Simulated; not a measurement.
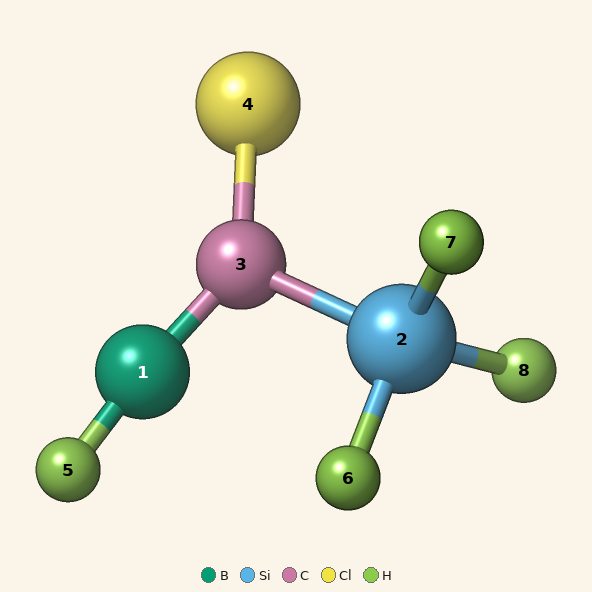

Numbered structure. Computed geometry: PBE0-D4/def2-TZVP optimisation. No frequency run is at hand to confirm it as a minimum.

Give these bond angles: C3–B1–H5, C3–Si2–H6, C3–Si2–H7, H6–Si2–H7, H7–Si2–H8, B1–C3–Si2, B1–C3–Cl4, Si2–C3–Cl4.

```csv
angle,degrees
C3–B1–H5,173.9
C3–Si2–H6,104.0
C3–Si2–H7,112.3
H6–Si2–H7,109.1
H7–Si2–H8,109.9
B1–C3–Si2,99.4
B1–C3–Cl4,138.7
Si2–C3–Cl4,121.9
```

Cost: the PBE0-D4/def2-TZVP run behind this (8 atoms in its input) took 33 s of wall time on 2 threads of Arm Neoverse V2. The host was shared, so the time is rough. The program was a development build.
